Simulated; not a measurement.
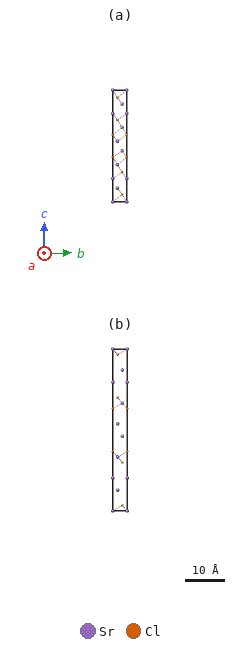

The structure of solid Sr₃Cl₂ (built on the tetradymite_166 type) (coarse preliminary run) before (top) and after (bottom) a relaxation, at one scale.

Style: ball-and-stick. Shown: the conventional cell (3 times the calculation's cell), along the a axis. Lengths and directions refer to the drawn axes.

Case: anti-tetradymite type (R-3m, No. 166).

The calculation used an electronic-structure code, DFT PBE, scalar-relativistic, plane waves, PAW. Set-up: plane-wave cutoff 420 eV; k-point mesh 6 × 6 × 6; occupations gaussian; smearing width 0.1 eV; no spin polarisation; cell and atoms relaxed; force threshold 0.04 eV/Å; at most 70 steps.

Summarise the run.

Answer. The largest moves relative to the cell, 1.40 Å, are those of Cl atoms. By element the largest moves are Cl 1.40 Å, Sr 0.21 Å. The volume changes by +56.1 %, with a = b 4.228 → 4.389 Å (+3.8 %), c 29.397 → 42.560 Å (+44.8 %). Among the contacts that change: Cl–Sr 2.963 → 4.770 Å, Sr–Sr 3.507 → 4.101 Å, Cl–Sr 3.130 → 2.915 Å. Near contacts open: Cl–Sr (2.96 → 4.77 Å). Bond angles that change, for instance: Sr–Cl–Sr 85.0° → 97.7°, Cl–Sr–Cl 95.0° → 82.3°, Cl–Sr–Cl 85.0° → 97.7°. The space group stays R-3m (No. 166). After 13 accepted moves (15 points after the start) the energy has fallen by 1.304 eV per cell of the calculation. The largest force component goes from 0.99 to 0.0078 eV/Å. The pressure goes from 3.85 to 0.01 GPa. At 2 points the geometry stayed and the basis and grid were re-selected for the new cell (energy shift of 42.8 meV per cell of the calculation at most each time).

Time and hardware: the PBE cell relaxation behind this (5 atoms in its input) took 2.4 min of wall time on one thread of Arm Neoverse V2, with a peak memory of 0.49 GiB. The command was `dft run input.yaml --threads 1 --pin off --max-ram 2560MiB --backend cpu --events-out ev --progress --plain --runs-dir out`. The host was shared, and the program was a development build.
